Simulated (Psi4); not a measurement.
**C3H5 (SMILES [CH2]C=C) at UPBE0/cc-pwCVTZ (density fitting, sweep point 5)**

Aim: the energy change on altering one bond length of C3H5 at UPBE0/cc-pwCVTZ (density fitting, sweep point 5), from 2 runs. 

The calculation is run with Psi4 1.11.

## (1) Starting point

C3H5 has 8 atoms, charge 0, and is taken as a doublet. SMILES: `[CH2]C=C`. Geometry: relaxed at PBE0-D4/def2-TZVP.

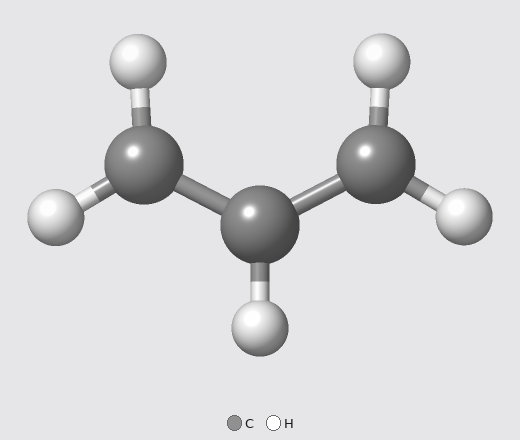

Viewed from a chosen angle; carbon grey, hydrogen white.

## (2) A single-point energy at UPBE0/cc-pwCVTZ (density fitting, sweep point 5)

Input file calc.inp:

```
memory 1.6 GB

molecule {
  0 2
  C     -0.86379381     1.81262530    -1.17786629
  C      0.64798709     0.44030619     0.43822749
  C      0.41687358    -2.11630429     0.87551011
  H     -2.37311807     0.90876929    -2.22874299
  H     -0.59356298     3.82159314    -1.44658535
  H      2.13217799     1.44828610     1.44167206
  H     -1.02801101    -3.21914845    -0.07105370
  H      1.66144721    -3.09612728     2.16864970
  units bohr
  symmetry c1
}

set basis cc-pwCVTZ
set reference uks
set puream true
set scf_type df
set dft_radial_points 99
set dft_spherical_points 590
set maxiter 100

e_tot, wfn = energy("pbe0", return_wfn=True)
```

The run is started by

```
psi4 -i calc.inp -o calc.out -n 1
```

calc.out:

```text
[...]
  Running in c1 symmetry.
[...]
  Nuclear repulsion =   65.147597194519989
[...]
  Multiplicity = 2
[...]
  Nalpha       = 12
  Nbeta        = 11
[...]
    Number of basis functions: 199
[...]
   @DF-UKS iter   1:  -116.88095943310191   -3.94677e-01   3.59751e-03 ADIIS/DIIS
[...]
   @DF-UKS iter   9:  -117.15265738055415   -2.37763e-08   2.23783e-07 DIIS
[...]
   @S^2 Observed:                7.890805079E-01
[...]
    Orbital Energies [Eh]
    ---------------------
    Alpha Occupied:
       1A    -10.230640     2A    -10.230480     3A    -10.229034
       4A     -0.821975     5A     -0.705315     6A     -0.574255
       7A     -0.495184     8A     -0.451554     9A     -0.397890
      10A     -0.371302    11A     -0.341786    12A     -0.215521
    Alpha Virtual:
      13A      0.038731    14A      0.063982    15A      0.082669
      16A      0.092857    17A      0.135027    18A      0.143719
      19A      0.209947    20A      0.266909    21A      0.293021
      22A      0.302491    23A      0.310799    24A      0.323627
      25A      0.346077    26A      0.370617    27A      0.401011
[...]
  @DF-UKS Final Energy:  -117.15265738055415
   => Energetics <=
    Nuclear Repulsion Energy =             65.1475971945199888
    One-Electron Energy =                -285.0634774875204016
    Two-Electron Energy =                 116.3911314993196413
    DFT Exchange-Correlation Energy =     -13.6279085868733798
    Empirical Dispersion Energy =           0.0000000000000000
    VV10 Nonlocal Energy =                  0.0000000000000000
    Total Energy =                       -117.1526573805541460
[...]
 Multipole Moments:
 ------------------------------------------------------------------------------------
     Multipole            Electronic (a.u.)      Nuclear  (a.u.)        Total (a.u.)
 ------------------------------------------------------------------------------------
 L = 1.  Multiply by 2.5417464519 to convert [e a0] to [Debye]
 Dipole X            :          0.2486198           -0.2333307            0.0152891
 Dipole Y            :          0.1690693           -0.1585509            0.0105184
 Dipole Z            :          0.1680836           -0.1577559            0.0103277
 Magnitude           :                                                    0.0212380
[...]
```

It took 36 s on 1 thread of Intel Xeon 6975P-C (Granite Rapids), shared host; peak memory 1.3 GiB.

## (3) The distorted shape, same level

Input file input.in:

```
memory 1600 MB

molecule {
  0 2
  C     -1.07997659     0.20546236    -0.96289294
  C      0.43180431    -1.16685675     0.65320084
  C      0.20069080    -3.72346722     1.09048347
  H     -2.58930085    -0.69839364    -2.01376964
  H     -0.59356298     3.82159314    -1.44658535
  H      1.91599521    -0.15887683     1.65664541
  H     -1.24419379    -4.82631139     0.14391965
  H      1.44526443    -4.70329022     2.38362305
  units au
  symmetry c1
}

set basis cc-pwCVTZ
set reference uks
set puream true
set scf_type df
set dft_radial_points 99
set dft_spherical_points 590
set maxiter 100

e_tot, wfn = energy("pbe0", return_wfn=True)
print_variables()
```

The run is started by

```
psi4 -i input.in -o input.out -n 1
```

input.out:

```text
[...]
  Running in c1 symmetry.
[...]
  Nuclear repulsion =   63.109861208464032
[...]
  Multiplicity = 2
[...]
  Nalpha       = 12
  Nbeta        = 11
[...]
    Number of basis functions: 199
[...]
   @DF-UKS iter   1:  -116.60964116687038   -3.17037e-01   4.01502e-03 DIIS/ADIIS
[...]
   @DF-UKS iter  14:  -117.01760776803462   -1.91361e-07   3.24783e-07 DIIS
[...]
   @S^2 Observed:                9.327752807E-01
[...]
    Orbital Energies [Eh]
    ---------------------
    Alpha Occupied:
       1A    -10.286687     2A    -10.241628     3A    -10.240939
       4A     -0.832074     5A     -0.703221     6A     -0.579310
       7A     -0.476934     8A     -0.463997     9A     -0.387267
      10A     -0.352601    11A     -0.310002    12A     -0.226208
    Alpha Virtual:
      13A     -0.064645    14A      0.032002    15A      0.072166
      16A      0.077673    17A      0.112437    18A      0.134920
      19A      0.204193    20A      0.261677    21A      0.283269
      22A      0.285736    23A      0.301013    24A      0.313149
      25A      0.336704    26A      0.346773    27A      0.382220
[...]
  @DF-UKS Final Energy:  -117.01760776803462
   => Energetics <=
    Nuclear Repulsion Energy =             63.1098612084640322
    One-Electron Energy =                -280.7684770255934836
    Two-Electron Energy =                 114.1416896783918276
    DFT Exchange-Correlation Energy =     -13.5006816292969898
    Empirical Dispersion Energy =           0.0000000000000000
    VV10 Nonlocal Energy =                  0.0000000000000000
    Total Energy =                       -117.0176077680346225
[...]
 Multipole Moments:
 ------------------------------------------------------------------------------------
     Multipole            Electronic (a.u.)      Nuclear  (a.u.)        Total (a.u.)
 ------------------------------------------------------------------------------------
 L = 1.  Multiply by 2.5417464519 to convert [e a0] to [Debye]
 Dipole X            :          0.1647606           -0.1392536            0.0255070
 Dipole Y            :         -0.8381318            0.5408443           -0.2972875
 Dipole Z            :          0.3464019           -0.2513067            0.0950952
 Magnitude           :                                                    0.3131670
[...]
```

Run time: 53 s. Hardware: 1 thread of Intel Xeon 6975P-C (Granite Rapids), shared host; peak memory 1.3 GiB.

## (4) Outcome

Level: UPBE0/cc-pwCVTZ (density fitting, sweep point 5).

| quantity | value |
| --- | --- |
| first shape: total energy | -117.15266 Eh |
| first shape: dipole moment | 0.05 D |
| first shape: HOMO energy (highest over α and β) | -5.86 eV |
| first shape: LUMO energy (lowest over α and β) | -1.93 eV |
| first shape: ⟨S²⟩ | 0.789 |
| distorted shape: total energy | -117.01761 Eh |
| distorted shape: dipole moment | 0.80 D |
| distorted shape: HOMO energy (highest over α and β) | -6.16 eV |
| distorted shape: LUMO energy (lowest over α and β) | -2.01 eV |
| distorted shape: ⟨S²⟩ | 0.933 |
| energy change with the C1–H5 bond stretched from 1.082 to 1.948 Å | 3.675 eV |

**Reading.** With the C1–H5 bond stretched from 1.082 to 1.948 Å the energy rises by 3.67 eV (355 kJ/mol). ⟨S²⟩ (distorted shape) is 0.93 where a pure doublet has 0.75: the reference is spin-contaminated.
